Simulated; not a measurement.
Run report: GeSi, geometry relaxation (part 1 of 2)

System: GeSi (slab, 4 atoms in the cell).
Method: DFT PBE+D3(BJ), scalar-relativistic, plane waves, PAW, no spin polarisation.

The input holds or restrains some coordinates. Forces given for the steps count only the free coordinates.

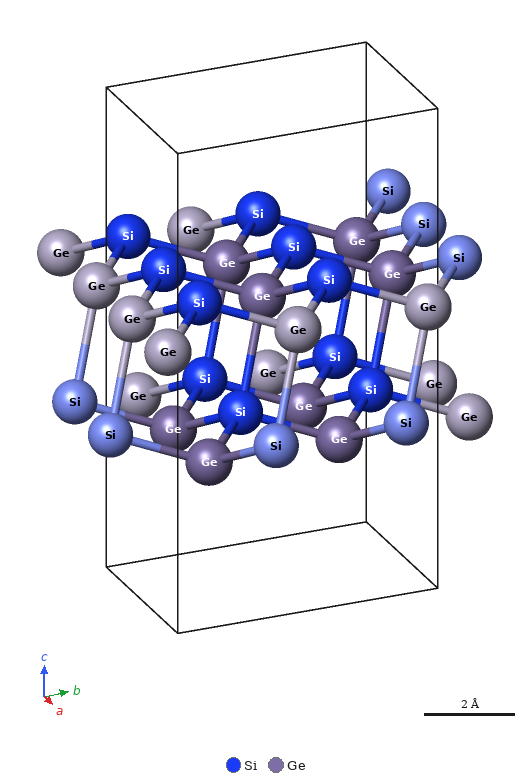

*The input geometry (ball-and-stick view of the 2 × 2 repeat of the cell, with the vacuum cut short, seen slightly off an axis; neighbours outside the cell are drawn fainter). An atom can appear more than once, as a periodic image.*

Input file:
```yaml
crystal:
  lattice:
    - [3.9205605678, 0.0, 0.0]
    - [-1.9602802839, 3.3953050488, 0.0]
    - [0.0, 0.0, 18.6764419032]
  atoms:
    - { symbol: Si, position: [0.3333333333, 0.6666666667, 0.2791569193] }
    - { symbol: Ge, position: [0.6666666667, 0.3333333333, 0.240945252] }
    - { symbol: Si, position: [0.0, 1.1666666667, 0.4545633602] }
    - { symbol: Ge, position: [0.3333333333, 0.8333333333, 0.4167217548] }
basis:
  ecutwfc: 420
kpoints:
  mp_grid: { grid: [9, 9, 1] }
hamiltonian:
  xc: pbe
  dispersion: d3bj
scf:
  occupations: { method: gaussian, width: 0.1 }
output:
  forces: true
  eigenvalues: true
  write_density: true
  write_potential: true
  elf: true
  volumetric_format: npy
relax:
  adjacent_minimum: "off"
  f_tol: 0.003
  max_steps: 20
  constraints: [{ site: 1 }, { sites: [0, 2, 3], fix: xy }]
efield:
  axis: 3
  dipole_correction: true
  ramp_width: 0.04
```

Run on 1 thread of Arm Neoverse V2, 128 GiB of memory available, shared host.

Launched with:
```bash
dft run input.yaml --threads 1 --pin off --max-ram 3072MiB --backend cpu --events-out ev --progress --plain --runs-dir out
```

Output:
```
Engine: dft, aarch64-unknown-linux-gnu
Pseudopotentials: kind: paw
Pseudopotential: Si, paw, valence charge 4, recommended cutoff 420 eV (normal), Si.paw
Pseudopotential: Ge, paw, valence charge 14, recommended cutoff 420 eV (normal), Ge.paw
Functional definition: PBE
  parameter kappa = 0.804
  parameter beta = 0.06672455060314922
  exchange = pbe_x(kappa = kappa, mu = beta*pi^2/3)
  correlation = pbe_c(beta = beta)
Crystal: 4 atoms, lattice volume = 248.611 Å³
Basis set: ecut = 420 eV, 4935 PW (Γ), exchange–correlation on 54×54×250 points (8 copies of the dense FFT grid, shifted against one another)
Bands: 22, of which v1, the nominal top of the filled ones, is band 18 counted from 1 (17 counted from 0)
Symmetry: 1 space group operations
Space group: P1 (ITA 1), of the structure as read, at distance tolerance 6.3e-5 Å
k-points: 41 of 81 (time reversal used)
Non-local potential: Si, projectors of the file, l = 0: 2, l = 1: 2, l = 2: 2
Non-local potential: Ge, projectors of the file, l = 0: 2, l = 1: 2, l = 2: 3, l = 3: 1
PAW form: soft (Blöchl's): semilocal exchange-correlation on the pseudo side does not see the compensation charge
PAW one-centre angular grid: Si, 110 points (default); XC on 64 Gauss nodes
PAW one-centre angular grid: Ge, 590 points (default); XC on 64 Gauss nodes
Initial density: superposition of atomic densities (neutral atoms: chi_scale 0, normalization atom), corrected by the library's trained network
Initial wavefunctions: pseudopotential atomic-orbital guess
Functional: x = pbe(κ = 0.804, μ = 0.2195149727645171), c = pbe(β = 0.06672455060314922)
SCF iter   1: F=—  HF=-9860.616986 eV  |F-HF|=—  |Δ(HF+E_count)|=         —  Δρ=1.99e-3  dr2=3.80e-2  ethr=1.77e-3  p=-0.016 e·Å  D=-1.17e-2 V/Å  ΔV_dip=0.22 eV  dr2_dipole=1.07e-2  V_vac-E_F(+/−)=4.82/4.60 eV  ⟨swp⟩=6.7  Hψ=4673  notcnv=0
efield: sawtooth ramp at fractional position 0.8278 (placed from the atoms, in the widest stretch of the axis that holds none; the zero of the levels goes with the place), width 0.0400; the density the first Hamiltonian is built on has a dipole p = -0.016 e·Å; the dipole correction subtracts the counter field D = -1.17e-2 V/Å, which shifts the + side's vacuum level by +0.22 eV against the − side's; the planar-averaged density in the ramp window peaks in size at 3.5e-5 e/Å³
preconditioner: auto → LDOS  [insulator: Δε(μ)=0.239 eV  Ē_g=7.317 eV  σ=0.100 eV  W_gap=0.91  n_scr=40 (ndim 8)  ℏωp=9.4 eV  f_vac=0.582  D(μ)=0.20/eV (n_scr^D=2)  ε∞_Penn≈2.7  β→1.0]
SCF iter   2: F=—  HF=-9860.615458 eV  |F-HF|=—  |Δ(HF+E_count)|=   1.53e-3  Δρ=1.44e-3  dr2=4.99e-2  ethr=1.06e-4  p=0.004 e·Å  D=2.96e-3 V/Å  ΔV_dip=-0.06 eV  dr2_dipole=2.20e-2  V_vac-E_F(+/−)=4.65/4.71 eV  ⟨swp⟩=2.4  Hψ=1675  notcnv=0
SCF iter   3: F=—  HF=-9860.612385 eV  |F-HF|=—  |Δ(HF+E_count)|=   3.07e-3  Δρ=4.94e-4  dr2=6.77e-3  ethr=1.06e-4  p=-0.010 e·Å  D=-7.63e-3 V/Å  ΔV_dip=0.14 eV  dr2_dipole=3.22e-3  V_vac-E_F(+/−)=4.77/4.63 eV  ⟨swp⟩=1.7  Hψ=942  notcnv=0
SCF iter   4: F=—  HF=-9860.612003 eV  |F-HF|=—  |Δ(HF+E_count)|=   3.83e-4  Δρ=8.95e-5  dr2=1.59e-4  ethr=1.88e-5  p=-0.007 e·Å  D=-4.91e-3 V/Å  ΔV_dip=0.09 eV  dr2_dipole=6.52e-5  V_vac-E_F(+/−)=4.74/4.65 eV  ⟨swp⟩=1.0  Hψ=902  notcnv=0
SCF iter   5: F=—  HF=-9860.612008 eV  |F-HF|=—  |Δ(HF+E_count)|=   5.71e-6  Δρ=2.46e-5  dr2=4.31e-6  ethr=4.43e-7  p=-0.006 e·Å  D=-4.48e-3 V/Å  ΔV_dip=0.08 eV  dr2_dipole=1.66e-6  V_vac-E_F(+/−)=4.74/4.65 eV  ⟨swp⟩=2.3  Hψ=1345  notcnv=0
SCF iter   6: F=—  HF=-9860.612008 eV  |F-HF|=—  |Δ(HF+E_count)|=   8.99e-8  Δρ=9.31e-6  dr2=4.00e-7  ethr=1.20e-8  p=-0.006 e·Å  D=-4.37e-3 V/Å  ΔV_dip=0.08 eV  dr2_dipole=7.34e-11  V_vac-E_F(+/−)=4.73/4.65 eV  ⟨swp⟩=2.0  Hψ=1642  notcnv=0
SCF iter   7: F=-9860.612008 eV  HF=-9860.612008 eV  |F-HF|=2.86e-8  |Δ(HF+E_count)|=   7.87e-8  Δρ=1.92e-6  dr2=8.80e-9  ethr=6.25e-10  p=-0.006 e·Å  D=-4.37e-3 V/Å  ΔV_dip=0.08 eV  dr2_dipole=2.38e-10  V_vac-E_F(+/−)=4.73/4.65 eV  ⟨swp⟩=12.2  Hψ=7211  notcnv=0
SCF 1 converged in 7 iterations: F = -9860.612008 eV  dr2 = 8.80e-9
  greatest PAW one-centre occupation: 0.998 electrons in one spin orbital (limit 2), on the Ge atom at site 1 (counted from 0), in its partial waves of l = 2
relax step   1: F+E_penalty+E_count = -9860.61200848 eV  Δ(F+E_penalty+E_count) = +0.000e0 eV  max|allowed force component| = 1.741e-1 eV/Å  Δτ_max = 0.0000 Å  (7 SCF iters, dr2 threshold 2.25e-7 eV, accepted)
Initial density: handed on by an earlier stage of this run
Initial wavefunctions: those handed on with the density
iter 1 solved again at ethr=3.43e-5 eV; its pass at ethr=3.10e-3 eV (dr2=1.23e-2 eV) is discarded
SCF iter   1: F=—  HF=-9860.619566 eV  |F-HF|=—  |Δ(HF+E_count)|=         —  Δρ=1.60e-3  dr2=1.25e-2  ethr=3.43e-5  p=-0.006 e·Å  D=-4.37e-3 V/Å  ΔV_dip=0.08 eV  dr2_dipole=2.17e-3  V_vac-E_F(+/−)=4.75/4.67 eV  ⟨swp⟩=2.0  Hψ=3245  notcnv=0
efield: sawtooth ramp at fractional position 0.8278 (handed on by an earlier solve), width 0.0400; the density the first Hamiltonian is built on has a dipole p = -0.006 e·Å; the dipole correction subtracts the counter field D = -4.37e-3 V/Å, which shifts the + side's vacuum level by +0.08 eV against the − side's; the planar-averaged density in the ramp window peaks in size at 3.1e-6 e/Å³
preconditioner: auto → LDOS  [insulator: Δε(μ)=0.195 eV  Ē_g=7.334 eV  σ=0.100 eV  W_gap=0.83  n_scr=40 (ndim 8)  ℏωp=9.4 eV  f_vac=0.586  D(μ)=0.36/eV (n_scr^D=2)  ε∞_Penn≈2.6  β→1.0]
SCF iter   2: F=—  HF=-9860.620972 eV  |F-HF|=—  |Δ(HF+E_count)|=   1.41e-3  Δρ=1.09e-3  dr2=2.60e-2  ethr=3.43e-5  p=0.001 e·Å  D=7.75e-4 V/Å  ΔV_dip=-0.01 eV  dr2_dipole=8.61e-3  V_vac-E_F(+/−)=4.68/4.69 eV  ⟨swp⟩=2.0  Hψ=1680  notcnv=0  recentre
SCF iter   3: F=—  HF=-9860.618292 eV  |F-HF|=—  |Δ(HF+E_count)|=   2.68e-3  Δρ=4.87e-4  dr2=1.40e-3  ethr=3.43e-5  p=-0.006 e·Å  D=-4.39e-3 V/Å  ΔV_dip=0.08 eV  dr2_dipole=4.03e-4  V_vac-E_F(+/−)=4.75/4.67 eV  ⟨swp⟩=2.0  Hψ=1156  notcnv=0
SCF iter   4: F=—  HF=-9860.618224 eV  |F-HF|=—  |Δ(HF+E_count)|=   6.86e-5  Δρ=6.57e-5  dr2=6.13e-5  ethr=3.89e-6  p=-0.005 e·Å  D=-3.80e-3 V/Å  ΔV_dip=0.07 eV  dr2_dipole=1.43e-5  V_vac-E_F(+/−)=4.75/4.68 eV  ⟨swp⟩=1.6  Hψ=1089  notcnv=0
SCF iter   5: F=-9860.618213 eV  HF=-9860.618214 eV  |F-HF|=8.56e-7  |Δ(HF+E_count)|=   9.30e-6  Δρ=1.26e-5  dr2=1.09e-6  ethr=5.27e-9  p=-0.006 e·Å  D=-4.07e-3 V/Å  ΔV_dip=0.08 eV  dr2_dipole=3.66e-7  V_vac-E_F(+/−)=4.75/4.67 eV  ⟨swp⟩=12.7  Hψ=8631  notcnv=0
SCF 2 converged in 5 iterations: F = -9860.618213 eV  dr2 = 1.09e-6
relax step   2: F+E_penalty+E_count = -9860.61821347 eV  Δ(F+E_penalty+E_count) = -6.205e-3 eV  max|allowed force component| = 1.003e-1 eV/Å  Δτ_max = 0.0501 Å  (5 SCF iters, dr2 threshold 1.90e-6 eV, accepted)
SCF iter   1: F=—  HF=-9860.620130 eV  |F-HF|=—  |Δ(HF+E_count)|=         —  Δρ=7.05e-4  dr2=2.42e-3  ethr=5.46e-5  p=-0.006 e·Å  D=-4.07e-3 V/Å  ΔV_dip=0.08 eV  dr2_dipole=1.03e-4  V_vac-E_F(+/−)=4.77/4.70 eV  ⟨swp⟩=2.5  Hψ=2083  notcnv=0
efield: sawtooth ramp at fractional position 0.8278 (handed on by an earlier solve), width 0.0400; the density the first Hamiltonian is built on has a dipole p = -0.006 e·Å; the dipole correction subtracts the counter field D = -4.07e-3 V/Å, which shifts the + side's vacuum level by +0.08 eV against the − side's; the planar-averaged density in the ramp window peaks in size at 5.5e-6 e/Å³
preconditioner: auto → LDOS  [insulator: Δε(μ)=0.151 eV  Ē_g=7.331 eV  σ=0.100 eV  W_gap=0.70  n_scr=40 (ndim 8)  ℏωp=9.4 eV  f_vac=0.587  D(μ)=0.52/eV (n_scr^D=2)  ε∞_Penn≈2.7  β→1.0]
SCF iter   2: F=—  HF=-9860.620477 eV  |F-HF|=—  |Δ(HF+E_count)|=   3.47e-4  Δρ=5.03e-4  dr2=4.56e-3  ethr=6.71e-6  p=-0.004 e·Å  D=-2.90e-3 V/Å  ΔV_dip=0.05 eV  dr2_dipole=6.84e-4  V_vac-E_F(+/−)=4.73/4.68 eV  ⟨swp⟩=2.0  Hψ=1969  notcnv=0
SCF iter   3: F=—  HF=-9860.619812 eV  |F-HF|=—  |Δ(HF+E_count)|=   6.66e-4  Δρ=1.03e-4  dr2=1.47e-4  ethr=6.71e-6  p=-0.006 e·Å  D=-4.38e-3 V/Å  ΔV_dip=0.08 eV  dr2_dipole=6.21e-5  V_vac-E_F(+/−)=4.77/4.68 eV  ⟨swp⟩=2.0  Hψ=1081  notcnv=0
SCF iter   4: F=—  HF=-9860.619775 eV  |F-HF|=—  |Δ(HF+E_count)|=   3.70e-5  Δρ=4.74e-5  dr2=4.35e-5  ethr=4.09e-7  p=-0.005 e·Å  D=-3.80e-3 V/Å  ΔV_dip=0.07 eV  dr2_dipole=1.61e-5  V_vac-E_F(+/−)=4.76/4.69 eV  ⟨swp⟩=1.8  Hψ=982  notcnv=0
SCF iter   5: F=—  HF=-9860.619771 eV  |F-HF|=—  |Δ(HF+E_count)|=   3.53e-6  Δρ=1.31e-5  dr2=2.08e-6  ethr=1.21e-7  p=-0.005 e·Å  D=-3.97e-3 V/Å  ΔV_dip=0.07 eV  dr2_dipole=7.19e-7  V_vac-E_F(+/−)=4.76/4.69 eV  ⟨swp⟩=1.6  Hψ=938  notcnv=0
SCF iter   6: F=-9860.619771 eV  HF=-9860.619771 eV  |F-HF|=1.07e-7  |Δ(HF+E_count)|=   2.58e-7  Δρ=2.71e-6  dr2=9.86e-8  ethr=1.75e-9  p=-0.006 e·Å  D=-4.01e-3 V/Å  ΔV_dip=0.07 eV  dr2_dipole=3.59e-8  V_vac-E_F(+/−)=4.76/4.69 eV  ⟨swp⟩=12.6  Hψ=7579  notcnv=0
SCF 3 converged in 6 iterations: F = -9860.619771 eV  dr2 = 9.86e-8
relax step   3: F+E_penalty+E_count = -9860.61977071 eV  Δ(F+E_penalty+E_count) = -1.557e-3 eV  max|allowed force component| = 2.076e-2 eV/Å  Δτ_max = 0.0214 Å  (6 SCF iters, dr2 threshold 6.28e-7 eV, accepted)
SCF iter   1: F=—  HF=-9860.619884 eV  |F-HF|=—  |Δ(HF+E_count)|=         —  Δρ=1.70e-4  dr2=1.67e-4  ethr=4.08e-6  p=-0.006 e·Å  D=-4.01e-3 V/Å  ΔV_dip=0.07 eV  dr2_dipole=2.67e-5  V_vac-E_F(+/−)=4.76/4.69 eV  ⟨swp⟩=2.0  Hψ=2030  notcnv=0
efield: sawtooth ramp at fractional position 0.8278 (handed on by an earlier solve), width 0.0400; the density the first Hamiltonian is built on has a dipole p = -0.006 e·Å; the dipole correction subtracts the counter field D = -4.01e-3 V/Å, which shifts the + side's vacuum level by +0.07 eV against the − side's; the planar-averaged density in the ramp window peaks in size at 5.0e-6 e/Å³
preconditioner: auto → LDOS  [insulator: Δε(μ)=0.170 eV  Ē_g=7.328 eV  σ=0.100 eV  W_gap=0.76  n_scr=40 (ndim 8)  ℏωp=9.4 eV  f_vac=0.586  D(μ)=0.46/eV (n_scr^D=2)  ε∞_Penn≈2.7  β→1.0]
SCF iter   2: F=—  HF=-9860.619912 eV  |F-HF|=—  |Δ(HF+E_count)|=   2.77e-5  Δρ=1.40e-4  dr2=4.56e-4  ethr=4.64e-7  p=-0.006 e·Å  D=-4.66e-3 V/Å  ΔV_dip=0.09 eV  dr2_dipole=1.46e-4  V_vac-E_F(+/−)=4.77/4.68 eV  ⟨swp⟩=2.0  Hψ=1969  notcnv=0  recentre
SCF iter   3: F=—  HF=-9860.619869 eV  |F-HF|=—  |Δ(HF+E_count)|=   4.36e-5  Δρ=5.85e-5  dr2=2.78e-5  ethr=4.64e-7  p=-0.005 e·Å  D=-3.99e-3 V/Å  ΔV_dip=0.07 eV  dr2_dipole=9.12e-6  V_vac-E_F(+/−)=4.76/4.69 eV  ⟨swp⟩=2.0  Hψ=1102  notcnv=0
SCF iter   4: F=—  HF=-9860.619848 eV  |F-HF|=—  |Δ(HF+E_count)|=   2.03e-5  Δρ=1.04e-5  dr2=1.33e-6  ethr=7.73e-8  p=-0.006 e·Å  D=-4.12e-3 V/Å  ΔV_dip=0.08 eV  dr2_dipole=4.12e-7  V_vac-E_F(+/−)=4.76/4.68 eV  ⟨swp⟩=1.1  Hψ=913  notcnv=0
SCF iter   5: F=—  HF=-9860.619833 eV  |F-HF|=—  |Δ(HF+E_count)|=   1.51e-5  Δρ=1.58e-6  dr2=1.05e-8  ethr=7.48e-11  p=-0.006 e·Å  D=-4.08e-3 V/Å  ΔV_dip=0.08 eV  dr2_dipole=2.68e-9  V_vac-E_F(+/−)=4.76/4.69 eV  ⟨swp⟩=9.4  Hψ=7226  notcnv=0
SCF iter   6: F=-9860.619833 eV  HF=-9860.619833 eV  |F-HF|=1.42e-9  |Δ(HF+E_count)|=   6.34e-9  Δρ=4.86e-7  dr2=3.42e-10  ethr=2.91e-11  p=-0.006 e·Å  D=-4.08e-3 V/Å  ΔV_dip=0.08 eV  dr2_dipole=1.40e-12  V_vac-E_F(+/−)=4.76/4.68 eV  ⟨swp⟩=6.6  Hψ=5579  notcnv=0
SCF 4 converged in 6 iterations: F = -9860.619833 eV  dr2 = 3.42e-10
relax step   4: F+E_penalty+E_count = -9860.61983317 eV  Δ(F+E_penalty+E_count) = -6.245e-5 eV  max|allowed force component| = 1.446e-3 eV/Å  Δτ_max = 0.0052 Å  (6 SCF iters, accepted)
```

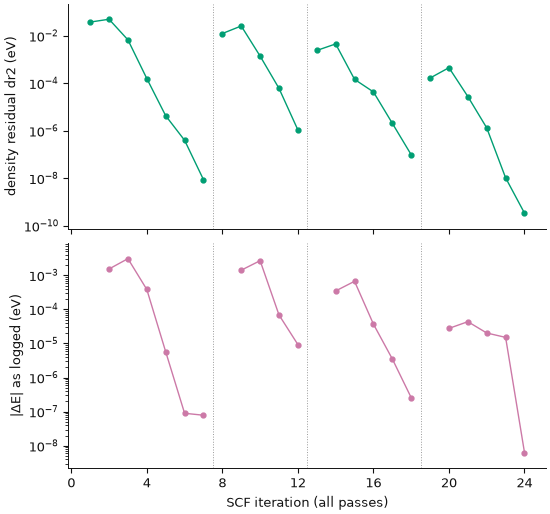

*Convergence of the self-consistent field: density residual dr2 and size of the energy change against the SCF iteration. The dotted lines part the SCF passes of the relaxation: geometry steps, rejected trials and re-solves on a re-selected basis.*

The passes take 7, 5, 6 and 6 iterations.
